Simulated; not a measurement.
A structure file:

```xyz
5
Lattice="4.5649 0.0000 0.0000 0.0000 4.5649 0.0000 0.0000 0.0000 24.1299" Properties=species:S:1:pos:R:3 pbc="T T T"
Eu    2.2825    2.2825    7.5000
Eu    0.0000    0.0000    9.7825
Eu    2.2825    2.2825   12.0649
Eu    0.0000    0.0000   14.3474
Eu    2.2825    2.2825   16.6299
```

Question: Summarise the structure in words.

Answer: The element is europium. The cell holds five atoms. Eu takes three kinds of site: 2h with four Eu at 3.95 Å; 2g with eight Eu in a cubic arrangement at 3.95 Å; 1d with eight Eu in a cubic arrangement at 3.95 Å. The contacts within bonding distance build Eu layers parallel to (001).

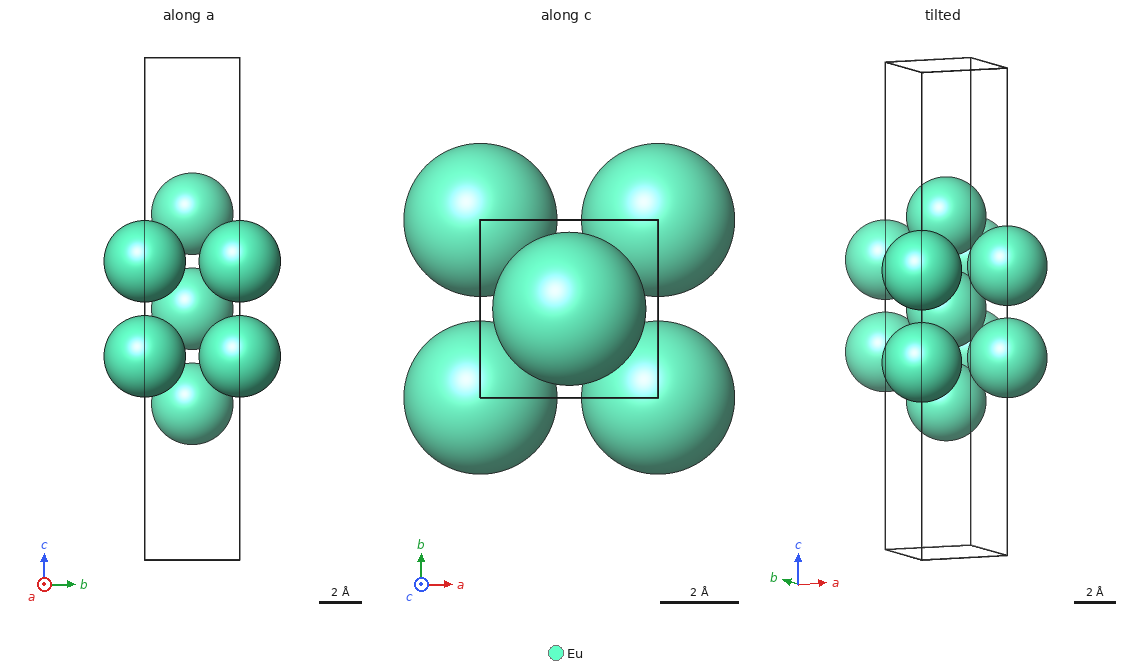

Structure drawing (space-filling), viewed along the a axis, along the c axis and slightly off an axis. Lines trace the edges of the simulation cell.

The cell started as the standard structure of this element; a slab was cut from it. Earlier steps of the study may have refined or changed the cell and positions. An electronic-structure calculation with the program was run on it.
